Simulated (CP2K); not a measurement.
# CH7BSSi2 (SMILES [SiH3]B([SiH3])C=S) at AM1

What is the energy change on altering one bond length of CH7BSSi2 at AM1? The job is set up through an ASE script.

Program for the calculation: CP2K 2026.2.

3 further runs of the same task are left out: 1 that didn't finish, 2 set aside as unsound or not needed.

## 1. The system as given

The species is CH7BSSi2 (12 atoms), meant as a singlet with charge 0. SMILES: `[SiH3]B([SiH3])C=S`. The shape comes from a force field and isn't a relaxed structure.

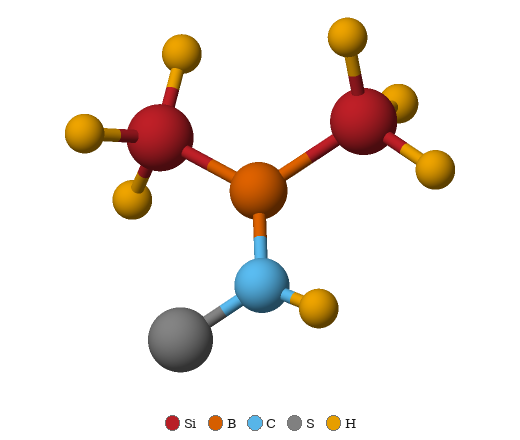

The structure, seen from a chosen angle (silicon red, boron orange, carbon blue, sulfur grey, hydrogen amber).

## 2. Energy and forces at AM1

Input file run.py:

```python
import numpy as np
from ase import Atoms
from ase.calculators.cp2k import CP2K

atoms = Atoms(['Si', 'B', 'Si', 'C', 'S', 'H', 'H', 'H', 'H', 'H', 'H', 'H'],
              positions=[(-1.680600, -0.608400, -0.081400),
                         (0.044100, 0.241400, -0.149700),
                         (1.450600, -0.655200, 0.782700),
                         (0.440400, 1.591300, -0.921700),
                         (-0.642300, 2.294700, -1.656600),
                         (-2.674200, 0.399600, 0.514700),
                         (-2.135800, -0.875100, -1.458700),
                         (-1.648000, -1.780900, 0.697900),
                         (1.145600, -0.731300, 2.265700),
                         (2.735900, 0.101900, 0.660400),
                         (1.642700, -2.008800, 0.266600),
                         (1.398700, 1.975600, -0.886000)])
atoms.set_cell([21.4, 20.3, 19.9])
atoms.center()
inp = """
&FORCE_EVAL
    METHOD QUICKSTEP
    &DFT
        &QS
            METHOD AM1
            EPS_DEFAULT 1.0E-10
            &SE
                &COULOMB
                    CUTOFF [angstrom] 50
                    RC_RANGE [angstrom] 0
                &END COULOMB
                &EXCHANGE
                    CUTOFF [angstrom] 50
                    RC_RANGE [angstrom] 0
                &END EXCHANGE
            &END SE
        &END QS
        &POISSON
            PERIODIC NONE
            POISSON_SOLVER ANALYTIC
        &END POISSON
        &SCF
            SCF_GUESS ATOMIC
            EPS_SCF 1.0E-07
            MAX_SCF 100
            ADDED_MOS 4
            &DIAGONALIZATION
                ALGORITHM STANDARD
            &END DIAGONALIZATION
            &MIXING
                METHOD DIRECT_P_MIXING
                ALPHA 0.4
            &END MIXING
        &END SCF
        &PRINT
            &MOMENTS
                PERIODIC F
                REFERENCE COM
                MAX_MOMENT 1
            &END MOMENTS
            &MO ON
                ENERGIES T
                OCCUPATION_NUMBERS T
                NDIGITS 6
                &EACH
                    QS_SCF 0
                &END EACH
                ADD_LAST NUMERIC
            &END MO
            &HIRSHFELD OFF
            &END HIRSHFELD
        &END PRINT
    &END DFT
    &SUBSYS
    &END SUBSYS
&END FORCE_EVAL
"""
calc = CP2K(command="cp2k.psmp -s", label="mol", inp=inp, basis_set=None, basis_set_file=None, potential_file=None, pseudo_potential=None, xc=None, cutoff=None, max_scf=None, charge=None, uks=False,
            force_eval_method=None, print_level="LOW", poisson_solver=None, stress_tensor=False)
atoms.calc = calc
print("E / eV:", round(atoms.get_potential_energy(), 6))
forces = atoms.get_forces()
print(np.array2string(forces, precision=5, suppress_small=True))
print("largest force / (eV/A): %.4f" % np.linalg.norm(forces, axis=1).max())
```

On the command line:

```bash
$ OMP_NUM_THREADS=1 python run.py
```

Standard output:

```text
E / eV: -652.907133
[[ 0.11705  2.52534 -0.63044]
 [ 0.95191  0.83467 -0.43405]
 [-0.18844  0.77852  0.41674]
 [-2.73907 -3.05131  1.38336]
 [-1.32763  0.63898 -0.82414]
 [ 0.68158 -0.75496 -0.33771]
 [ 0.05851 -0.08131  0.15465]
 [ 0.0753  -0.85364  0.56463]
 [ 0.0796   0.0351  -0.80181]
 [-0.41722 -0.27401  0.00615]
 [-0.02864 -0.05368 -0.05122]
 [ 2.73705  0.2563   0.55384]]
largest force / (eV/A): 4.3274
```

mol.out:

```text
CP2K| version string:                                       CP2K version 2026.2
 CP2K| Input file name                                                   mol.inp

[... 16 lines left out ...]
 *** WARNING in qs_kind_types.F:2264 :: Information provided in the input ***
[... 5 lines left out ...]
 *** WARNING in qs_kind_types.F:2264 :: Information provided in the input ***
[... 5 lines left out ...]
 *** WARNING in qs_kind_types.F:2264 :: Information provided in the input ***
[... 82 lines left out ...]
  *** SCF run converged in    24 steps ***
[... 9 lines left out ...]
  Heat of formation [kcal/mol]:                                58.27245371002935
[... 14 lines left out ...]
 SE_DIPOLE| Moment [a.u.]          -0.17650409       0.12348745      -0.13851448
[... 1 line left out ...]
 SE_DIPOLE| Derivative [a.u.]       0.00000000       0.00000000       0.00000000
[... 27 lines left out ...]
 -------------------------------------------------------------------------------
```

Wall time 1.4 s (1 thread of Arm Neoverse N1, shared host); peak memory 0.14 GiB.

## 3. The distorted shape, same level

Input file job.py:

```python
import numpy as np
from ase import Atoms
from ase.calculators.cp2k import CP2K

atoms = Atoms(['Si', 'B', 'Si', 'C', 'S', 'H', 'H', 'H', 'H', 'H', 'H', 'H'],
              positions=[(-2.130486, -0.873403, -0.038592),
                         (-0.405786, -0.023603, -0.106892),
                         (1.000714, -0.920203, 0.825508),
                         (-0.009486, 1.326297, -0.878892),
                         (-1.092186, 2.029697, -1.613792),
                         (-3.124086, 0.134597, 0.557508),
                         (-2.585686, -1.140103, -1.415892),
                         (-2.097886, -2.045903, 0.740708),
                         (0.695714, -0.996303, 2.308508),
                         (2.735900, 0.101900, 0.660400),
                         (1.192814, -2.273803, 0.309408),
                         (0.948814, 1.710597, -0.843192)])
atoms.set_cell([21.9, 20.3, 19.9])
atoms.center()
inp = """
&FORCE_EVAL
    METHOD QUICKSTEP
    &DFT
        CHARGE 0
        MULTIPLICITY 1
        ! Quickstep
        &QS
            METHOD AM1
            EPS_DEFAULT 1.0E-10
            &SE
                &COULOMB
                    CUTOFF [angstrom] 50
                    RC_RANGE [angstrom] 0
                &END COULOMB
                &EXCHANGE
                    CUTOFF [angstrom] 50
                    RC_RANGE [angstrom] 0
                &END EXCHANGE
            &END SE
        &END QS
        &POISSON
            PERIODIC NONE
            POISSON_SOLVER ANALYTIC
        &END POISSON
        &SCF
            SCF_GUESS ATOMIC
            EPS_SCF 1.0E-07
            MAX_SCF 100
            ADDED_MOS 4
            &DIAGONALIZATION
                ALGORITHM STANDARD
            &END DIAGONALIZATION
            &MIXING
                METHOD DIRECT_P_MIXING
                ALPHA 0.4
            &END MIXING
        &END SCF
        &PRINT
            &MOMENTS
                PERIODIC F
                REFERENCE COM
                MAX_MOMENT 1
            &END MOMENTS
            &MO ON
                ENERGIES T
                OCCUPATION_NUMBERS T
                NDIGITS 6
                &EACH
                    QS_SCF 0
                &END EACH
                ADD_LAST NUMERIC
            &END MO
            &HIRSHFELD OFF
            &END HIRSHFELD
        &END PRINT
    &END DFT
    &SUBSYS
    &END SUBSYS
&END FORCE_EVAL
"""
calc = CP2K(command="cp2k.psmp -s", label="mol", inp=inp, basis_set=None, basis_set_file=None, potential_file=None, pseudo_potential=None, xc=None, cutoff=None, max_scf=None, charge=None, uks=False,
            force_eval_method=None, print_level="LOW", poisson_solver=None, stress_tensor=False)
atoms.calc = calc
print("E / eV:", round(atoms.get_potential_energy(), 6))
forces = atoms.get_forces()
print(np.array2string(forces, precision=5, suppress_small=True))
print("largest force / (eV/A): %.4f" % np.linalg.norm(forces, axis=1).max())
```

On the command line:

```bash
$ OMP_NUM_THREADS=1 python job.py
```

Standard output:

```text
E / eV: -651.423715
[[ 0.13118  2.51107 -0.61718]
 [ 1.13531  0.87023 -0.40967]
 [ 2.13738  2.20315  0.16022]
 [-2.7464  -3.04024  1.37456]
 [-1.33179  0.6456  -0.82962]
 [ 0.68475 -0.75461 -0.33819]
 [ 0.06161 -0.0799   0.15572]
 [ 0.07282 -0.85533  0.56505]
 [ 0.2181   0.11589 -0.84433]
 [-3.20537 -1.91892  0.28972]
 [ 0.10629  0.04792 -0.06052]
 [ 2.73612  0.25514  0.55425]]
largest force / (eV/A): 4.3215
```

mol.out:

```text
CP2K| version string:                                       CP2K version 2026.2
 CP2K| Input file name                                                   mol.inp

[... 16 lines left out ...]
 *** WARNING in qs_kind_types.F:2264 :: Information provided in the input ***
[... 5 lines left out ...]
 *** WARNING in qs_kind_types.F:2264 :: Information provided in the input ***
[... 5 lines left out ...]
 *** WARNING in qs_kind_types.F:2264 :: Information provided in the input ***
[... 81 lines left out ...]
  *** SCF run converged in    23 steps ***
[... 9 lines left out ...]
  Heat of formation [kcal/mol]:                                92.48087333793831
[... 14 lines left out ...]
 SE_DIPOLE| Moment [a.u.]          -0.21365673       0.10998600      -0.14269171
[... 1 line left out ...]
 SE_DIPOLE| Derivative [a.u.]       0.00000000       0.00000000       0.00000000
[... 27 lines left out ...]
 -------------------------------------------------------------------------------
```

Wall time 1.4 s (1 thread of Arm Neoverse N1, shared host); peak memory 0.14 GiB.

## 4. What came out

Level: AM1.

```
                                                           quantity          value
                                          first shape: total energy   -23.99390 Eh
                                         first shape: dipole moment         0.65 D
                                           first shape: HOMO energy       -8.56 eV
                                           first shape: LUMO energy       -1.49 eV
                                         first shape: HOMO–LUMO gap        7.07 eV
                                     first shape: heat of formation  58.3 kcal/mol
                                      distorted shape: total energy   -23.93938 Eh
                                     distorted shape: dipole moment         0.71 D
                                       distorted shape: HOMO energy       -8.55 eV
                                       distorted shape: LUMO energy       -1.47 eV
                                     distorted shape: HOMO–LUMO gap        7.08 eV
                                 distorted shape: heat of formation  92.5 kcal/mol
energy change with the Si3–H10 bond stretched from 1.497 to 2.021 Å       1.483 eV
```

In words: With the Si3–H10 bond stretched from 1.497 to 2.021 Å the energy rises by 1.48 eV (34 kcal/mol). The first shape isn't relaxed at this level, so the change isn't measured from a minimum.
